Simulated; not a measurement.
# SnGe (model cell, started as rocksalt type): from the cell to its phonons, part 2 of 2

Aim: the vibrations of SnGe (model cell, started as rocksalt type), their spectra, and whether the structure is stable.

DFT PBEsol, scalar-relativistic, plane waves, PAW; PAW set soft_1.

So far. Step 4 (Tight relaxation): The forces vanish by symmetry and the pressure is 0.009 GPa, within the tolerances set. The cell now holds 23.20 Å³/atom. Step 5 (Modes at Γ): Before it was imposed, the acoustic sum rule was missed by 1.5e-5 eV/Å². Small misses are needed for a sound result but don't prove that mesh and cutoff are converged. The lowest optical mode is real, 137 cm⁻¹. The relaxed cell has a = 5.704 Å (conventional setting).

The structure was built from a prototype and need not be the compound's stable phase.

## (6) Response at finite wavevector

Stability and thermal properties need the whole zone. Linear response on a 4×4×4 q mesh gives force constants as far as a supercell of that size would.

Contents of input.yaml:

```yaml
crystal:
  lattice:
    - [0.0, 2.8520754066, 2.8520754066]
    - [2.8520754066, 0.0, 2.8520754066]
    - [2.8520754066, 2.8520754066, 0.0]
  atoms:
    - { symbol: Ge, position: [0.0, 0.0, 0.0] }
    - { symbol: Sn, position: [0.5, 0.5, 0.5] }
kpoints:
  mp_grid: { grid: [12, 12, 12] }
hamiltonian:
  xc: pbesol
  pseudopotentials: { kind: paw, paw: { folder: soft_1 }, xc_functional: pbe }
scf:
  occupations: { method: methfessel_paxton, width: 0.2 }
output:
  eigenvalues: true
phonons:
  method: dfpt
  qmesh: [4, 4, 4]
  temperatures: { t_max: 1000, t_step: 50 }
  qpath:
    path:
      - [[0.0, 0.0, 0.0], [0.5, 0.0, 0.5], [0.625, 0.25, 0.625]]
      - [[0.375, 0.375, 0.75], [0.0, 0.0, 0.0], [0.5, 0.5, 0.5], [0.5, 0.25, 0.75], [0.5, 0.0, 0.5]]
    npoints: 10
```

On the command line:

```sh
> dft run input.yaml --threads 4 --pin off --max-ram 10240MiB --backend cpu --events-out ev --progress --plain --runs-dir out
```

Numbers of over 12 decimals in the logs are rounded to 6 here.

The log of the run:

```text
[...]
Crystal: 2 atoms, lattice volume = 46.399 Å³
Basis set: ecut = 420 eV, 893 PW (Γ), exchange–correlation on 54×54×54 points (8 copies of the dense FFT grid, shifted against one another)
Bands: 18, of which v1, the nominal top of the filled ones, is band 14 counted from 1 (13 counted from 0)
Symmetry: 48 space group operations
k-points: 72 of 1728
[...]
SCF iter   1: F=—  HF=-10203.123760 eV  |F-HF|=—  |Δ(HF+E_count)|=         —  Δρ=1.71e-2  dr2=1.23e-1  ethr=3.10e-3  ⟨swp⟩=5.6  Hψ=6301  notcnv=0
[...]
SCF iter  11: F=-10203.103229 eV  HF=-10203.103229 eV  |F-HF|=1.82e-12  |Δ(HF+E_count)|=  1.82e-12  S|Δr|=    0.00e0  Δρ=1.43e-8  dr2=5.70e-14  ethr=1.00e-12  ⟨swp⟩=5.7  Hψ=4985  notcnv=0
SCF 1 converged in 11 iterations: F = -10203.103229 eV  dr2 = 5.70e-14
[...]
SCF iter   6: F=-10203.103229 eV  HF=-10203.103229 eV  |F-HF|=1.64e-11  |Δ(HF+E_count)|=    0.00e0  S|Δr|=    0.00e0  Δρ=1.75e-7  dr2=7.26e-12  ethr=1.00e-12  ⟨swp⟩=2.0  Hψ=2308  notcnv=0
SCF 2 converged in 6 iterations: F = -10203.103229 eV  dr2 = 7.26e-12
phonons: the bands overlap, so this run is a metal and interpolates without the dipole-dipole term. If the crystal is really an insulator or semiconductor, its LO-TO splitting is missing
NSCF: frozen V_eff on 72 k-points
[...]
DFPT response loops at q = (0, 0, 0) (fractional): preconditioner auto → Kerker (q_TF=auto, 2.508 Å⁻¹) (partly filled bands, converged f_vac=0.000); β = 1.00, the filter's whole step (`scf.mixing.beta` (0.50) is not read by the response loops under this deck's `scf.mixing.preconditioner`; to damp them name `kerker` or `kerker_dos`, under which they read `scf.mixing.beta`, and type it under 1.00, their step now; both keys bind the ground state too); Broyden in place of MSR1
[...]
SCF converged after 11 iterations
[...]
Free energy (F): -10203.103229 eV
[...]
Internal energy: -10203.101960 eV  (E = F + TS)
E sigma→0 (E₀):  -10203.102912 eV
Entropy (-TS):   -0.001270 eV (-0.635 meV/atom)
Fermi energy:    10.458772 eV
[...]
--- Band table (eV; the first three rows and the last of 72) ---
  k-point 0: bands = [... 10 lower, -1.5639, 9.9528, 10.6243, 10.6243, 10.6243, 16.6574, 16.6574, 16.6574]
  k-point 1: bands = [... 10 lower, -1.4697, 8.8264, 10.6277, 10.6277, 11.5020, 16.0968, 16.0968, 16.1704]
  k-point 2: bands = [... 10 lower, -1.1876, 7.3275, 10.6528, 10.6528, 12.2191, 15.0823, 15.0823, 15.4995]
  k-point 71: bands = [... 10 lower, 2.5536, 3.6511, 6.2371, 6.2371, 12.9033, 13.2862, 17.1104, 17.1104]
--- Phonons (Γ-DFPT): 2 representative perturbations + reference (Σ response iterations 6) ---
  ASR residual: 1.485e-5 → 0.000e0 eV/Å²; symmetrization residual: 9.773e-6 eV/Å²
  ASR residual per site (eV/Å²): 1.48e-5 5.27e-6
  Γ frequencies (cm⁻¹): 0.00 0.00 0.00 137.25 137.25 137.25
--- Phonons (arbitrary-q DFPT): 8 irreducible q on the 4×4×4 mesh ---
  q = [0.0000, 0.0000, 0.0000] (star 1, of the zone-centre solve; hermiticity 6.26e-6, symmetrization 4.65e-12): -0.00 0.00 0.00 137.25 137.25 137.25
  q = [0.0000, 0.0000, 0.2500] (star 8, 2 solved perturbations on 936 of 1728 k-point pairs; hermiticity 2.60e-6, symmetrization 4.21e-12): 57.21 57.21 77.83 102.55 102.55 108.73
[...]
q = [0.0000, 0.2500, 0.2500] (star 6, 4 solved perturbations in 1608 linear systems a pass and spin channel, the states on 510 of 1728 k-point pairs; hermiticity 2.58e-6, symmetrization 1.61e-12): 12.26 12.26 95.19 109.02 142.88 142.88
[...]
sum rule: each row above includes the acoustic sum rule's correction from the zone centre's row sums; it moved no ω² by more than (0.24 cm⁻¹)²
  mesh force constants: q→R imaginary residual 7.88e-18; ASR residual 1.485e-5 → 0.000e0 eV/Å²; symmetrization residual 2.665e-15 eV/Å²
  interpolated dispersion: 62 rows × 6 modes
  density of states and harmonic sums: on the 20×20×20 q-mesh, interpolated from the force constants of a 4×4×4 supercell (no non-analytic term)
  largest difference from the sums on the solved wave vectors: F 2.50e-2 eV, S 3.27e-5 and C_V 7.76e-6 eV/K
  zero-point energy: 0.035631 eV/cell   skipped modes (ω ≤ 0): 27, of them read as no rigid motion or as one in doubt: 24 (5.025e-2 modes/cell left out, lowest -18.60 cm⁻¹)   left out of the sums: 8.44e-3 of the cell's modes: C_V's classical limit lies that fraction below 3 k_B per atom; for a crystal, a wire or a layer, F and S can be off by more, and a phonons.interpolated_qmesh denser along its periods is the remedy for the sampling
```

Wall time 4.5 min (4 threads of Arm Neoverse V2, shared host); peak memory 3.4 GiB; 18 min of CPU time.

This step gave:

```yaml
sum_rule_residual_before_enforcement: 1.48e-5 eV/Å²
lowest_frequency_on_the_path: -18.60 cm⁻¹
highest_frequency_on_the_path_or_at_a_solved_wavevector: 158.7 cm⁻¹
lowest_mode_on_the_q_mesh_acoustic_modes_at_gamma_apart: -11.47 cm⁻¹
```

Frequencies (cm⁻¹) solved at each irreducible wavevector; negative means imaginary. Frequencies by wavevector, by row:

| q in reciprocal lattice units | star | mode 1 | mode 2 | mode 3 | mode 4 | mode 5 | mode 6 |
| --- | --- | --- | --- | --- | --- | --- | --- |
| 0 0 0 | 1 | 0 | 0 | 0 | 137.2 | 137.2 | 137.2 |
| 0 0 0.25 | 8 | 57.2 | 57.2 | 77.8 | 102.5 | 102.5 | 108.7 |
| 0 0 -0.5 | 4 | 91.5 | 91.5 | 108.5 | 108.5 | 115.8 | 129.4 |
| 0 0.25 0.25 | 6 | 12.3 | 12.3 | 95.2 | 109 | 142.9 | 142.9 |
| 0 0.25 -0.5 | 24 | 56.1 | 68.4 | 74 | 126.3 | 133.5 | 148.8 |
| 0 0.25 -0.25 | 12 | 35.8 | 78.7 | 103.1 | 103.1 | 120.2 | 138.2 |
| 0 -0.5 -0.5 | 3 | -11.5 | -11.5 | 37.9 | 153.6 | 153.6 | 153.6 |
| 0.25 -0.5 -0.25 | 6 | 37.3 | 37.3 | 97.7 | 120.3 | 147.5 | 147.5 |

Interpolated from a 4×4×4 q mesh. The phonon branches at the labelled points (cm⁻¹):

| point | branch 1 | branch 2 | branch 3 | branch 4 | branch 5 | branch 6 |
| --- | --- | --- | --- | --- | --- | --- |
| Γ | 0 | 0 | 0 | 137 | 137 | 137 |
| X | -12 | -12 | 38 | 154 | 154 | 154 |
| U | 39 | 57 | 75 | 126 | 134 | 159 |
| jump to K | 39 | 57 | 75 | 126 | 134 | 159 |
| Γ | 0 | 0 | 0 | 137 | 137 | 137 |
| L | 92 | 92 | 109 | 109 | 116 | 129 |
| W | 37 | 37 | 98 | 120 | 148 | 148 |
| X | -12 | -12 | 38 | 154 | 154 | 154 |

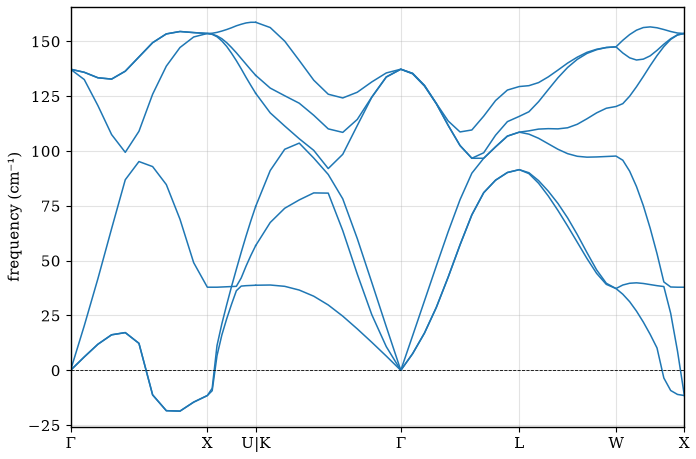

Phonon branches along the path.

The phonon density of states has structure finer than the step of the table below, so its rows give means over 10 cm⁻¹, whole bins alone (the curve runs from -19 to 159 cm⁻¹). Peaks (cm⁻¹: height): 41.0: 0.0425, 81.0: 0.0589, 87.0: 0.0583, 97.0: 0.0513, 111.0: 0.0619, 131.0: 0.0718, 141.0: 0.0732.

Tetrahedra on a 20×20×20 mesh, mean over bins of 2 cm-1. Interpolated from a 4×4×4 q mesh. The phonon density of states by wavenumber; means over each step:

| wavenumber (cm⁻¹) | phonon density of states (1/cm⁻¹/cell) |
| --- | --- |
| -10 | 0.00219 |
| 0 | 0.00287 |
| 10 | 0.00563 |
| 20 | 0.0151 |
| 30 | 0.0221 |
| 40 | 0.0357 |
| 50 | 0.0313 |
| 60 | 0.0317 |
| 70 | 0.0371 |
| 80 | 0.0505 |
| 90 | 0.0422 |
| 100 | 0.0395 |
| 110 | 0.0454 |
| 120 | 0.0546 |
| 130 | 0.0685 |
| 140 | 0.0650 |
| 150 | 0.0432 |

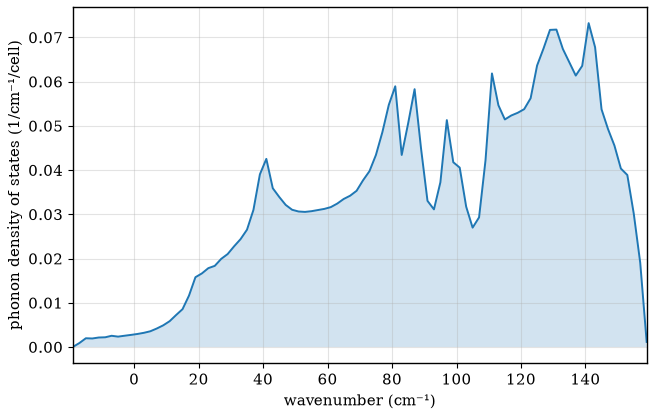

Phonon density of states against wavenumber.

The partial phonon density of states has structure finer than the step of the table below, so its rows give means over 10 cm⁻¹, whole bins alone (the curve runs from -28.6 to 173 cm⁻¹). Peaks (cm⁻¹: height): Ge 127.3: 0.0490; Sn 41.1: 0.0260, 81.7: 0.0430, 96.9: 0.0304, 142.5: 0.0244.

Phonopy on the run's constants, 17x17x17 mesh, Gaussian sigma 2.0 cm-1. Interpolated from a 4×4×4 q mesh. The partial phonon density of states by wavenumber; means over each step; values in 1/cm⁻¹/cell:

| wavenumber (cm⁻¹) | Ge | Sn |
| --- | --- | --- |
| -20 | 4.6e-4 | 6.8e-4 |
| -10 | 9.8e-4 | 0.00148 |
| 0 | 5.8e-4 | 8.9e-4 |
| 10 | 0.00267 | 0.00415 |
| 20 | 0.0056 | 0.00905 |
| 30 | 0.00877 | 0.0142 |
| 40 | 0.0129 | 0.0218 |
| 50 | 0.0111 | 0.0193 |
| 60 | 0.0111 | 0.0202 |
| 70 | 0.0124 | 0.0257 |
| 80 | 0.0137 | 0.0372 |
| 90 | 0.0127 | 0.0294 |
| 100 | 0.0154 | 0.0239 |
| 110 | 0.0330 | 0.0135 |
| 120 | 0.0382 | 0.0157 |
| 130 | 0.0461 | 0.0210 |
| 140 | 0.0416 | 0.0230 |
| 150 | 0.0273 | 0.0158 |
| 160 | 0.00554 | 0.00313 |

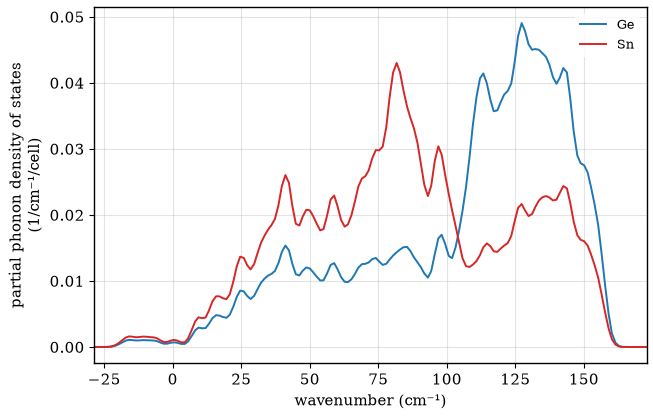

Partial phonon density of states against wavenumber.

Second derivatives of the energy by pair, one row for each kind of neighbour of each atom listed. Each entry sums the pair over the periodic images of the supercell that the q mesh stands for, and in a polar crystal it holds the long-range dipole part too. Force constants by pair, by row:

| atom | neighbour | distance (Å) | third of the trace (eV/Å²) | along the pair's line (eV/Å²) |
| --- | --- | --- | --- | --- |
| Ge1 | itself | 0 | 3.382 | – |
| Ge1 | Sn | 2.852 | -0.3776 | -1.538 |
| Ge1 | Ge | 4.033 | -0.1082 | -0.2707 |
| Ge1 | Sn | 4.94 | 0.0355 | 0.0611 |
| Ge1 | Ge | 5.704 | 0.0281 | 0.0565 |
| Ge1 | Sn | 6.377 | -0.0282 | -0.049 |
| Ge1 | Ge | 6.986 | 0.0062 | 0.0144 |
| Sn2 | itself | 0 | 3.841 | – |
| Sn2 | Ge | 2.852 | -0.3776 | -1.538 |
| Sn2 | Sn | 4.033 | -0.1119 | -0.2935 |
| Sn2 | Ge | 4.94 | 0.0355 | 0.0611 |
| Sn2 | Sn | 5.704 | -0.032 | -0.1217 |
| Sn2 | Ge | 6.377 | -0.0282 | -0.049 |
| Sn2 | Sn | 6.986 | -0.0079 | 0.0017 |

Symmetry leaves 8 wavevectors to solve. The lowest mode among them, the acoustic zeros apart, lies at q = (0, -0.5, -0.5) and is imaginary, 11.5i cm⁻¹, so the energy falls along it. Between them the interpolated path dips to 19i cm⁻¹.

## (7) Another isotope, element Ge, natural mass 72.63 amu

An isotope changes the mass and not the force constants, so no new electronic calculation is needed; the shifts show which modes move this element.

The same force constants with the mass of Ge changed from 72.630 to 75.921 u (phonopy, no LO-TO term). Both lists are sorted by frequency; levels can cross, so a row need not hold one and the same mode. Modes under 3 cm⁻¹ are left out. Isotope shifts, by row:

| q | rank | natural mass (cm⁻¹) | changed mass (cm⁻¹) |
| --- | --- | --- | --- |
| 0 0 0 | 4 | 137.2 | 135.4 |
| 0 0 0 | 5 | 137.2 | 135.4 |
| 0 0 0 | 6 | 137.2 | 135.4 |
| 0 0 0.25 | 1 | 57.21 | 56.76 |
| 0 0 0.25 | 2 | 57.21 | 56.76 |
| 0 0 0.25 | 3 | 77.83 | 77.54 |
| 0 0 0.25 | 4 | 102.5 | 101.1 |
| 0 0 0.25 | 5 | 102.5 | 101.1 |
| 0 0 0.25 | 6 | 108.7 | 106.7 |
| 0 0 -0.5 | 1 | 91.52 | 91.52 |
| 0 0 -0.5 | 2 | 91.52 | 91.52 |
| 0 0 -0.5 | 3 | 108.5 | 106.2 |
| 0 0 -0.5 | 4 | 108.5 | 106.2 |
| 0 0 -0.5 | 5 | 115.8 | 115.8 |
| 0 0 -0.5 | 6 | 129.4 | 126.6 |
| 0 0.25 0.25 | 1 | 12.26 | 12.15 |
| 0 0.25 0.25 | 2 | 12.26 | 12.15 |
| 0 0.25 0.25 | 3 | 95.19 | 94.59 |
| 0 0.25 0.25 | 4 | 109 | 107.3 |
| 0 0.25 0.25 | 5 | 142.9 | 141 |
| 0 0.25 0.25 | 6 | 142.9 | 141 |

A mode of this element alone would shift by -2.19 %. The highest zone-centre frequency without the field goes from 137.2 to 135.4 cm⁻¹ (-1.4 %). The product of the frequency ratios over all optical modes at Γ is 0.960; the product rule, (m/m′)^(3k/2) (M′/M)^(3/2) with k = 1 such atoms and M the mass of the cell, gives 0.960.

## (8) Another isotope, element Sn, natural mass 118.71 amu

The same for Sn, from 118.71 to 123.91 u.

A mode of this element alone would shift by -2.12 %. The highest zone-centre frequency without the field goes from 137.2 to 136.2 cm⁻¹ (-0.8 %). The product of the frequency ratios over all optical modes at Γ is 0.976; the product rule, (m/m′)^(3k/2) (M′/M)^(3/2) with k = 1 such atoms and M the mass of the cell, gives 0.976.

## (9) Outcome

- space group after relaxation (within 0.01 Å): Fm-3m
- volume per atom: 23.2 Å³
- electronic character: no gap on this mesh
- highest optical mode at the zone centre (no LO-TO term): 137 cm⁻¹
- lowest optical zone-centre mode: 137 cm⁻¹
- lowest mode on the q mesh (acoustic modes at Γ apart): -11.5 cm⁻¹
- highest frequency on the path or at a solved wavevector: 159 cm⁻¹
- imaginary modes on the 4×4×4 q mesh: yes

What this shows: Modes are clearly imaginary (beyond 10i cm⁻¹) at 1 of the 8 irreducible wavevectors, most at q = (0, -0.5, -0.5) (11.5i cm⁻¹), so this structure is not a minimum of the energy. The optical modes at Γ form one degenerate level at 137 cm⁻¹. With no gap, or one that is small against the smearing, the frequencies hang on the k mesh and the smearing, most of all near Kohn anomalies. Spin-orbit coupling is left out, which can matter for the heavy elements here. The PAW files were made for PBE and serve the other functionals too. The starting cell was built on a prototype and not taken from a measurement, so the phase need not exist. These are harmonic frequencies at zero temperature: anharmonic shifts, linewidths and thermal expansion are left out.

[Logs are printed without paths, hosts, clocks, repeated set-up lines and the standing remarks that a program may print on its own settings, such as how far it seeks lower states.]

[Hosts, paths, dates, database ids (printed as entryN), source tags and the programs' standing remarks are cut or masked in the printed files.]
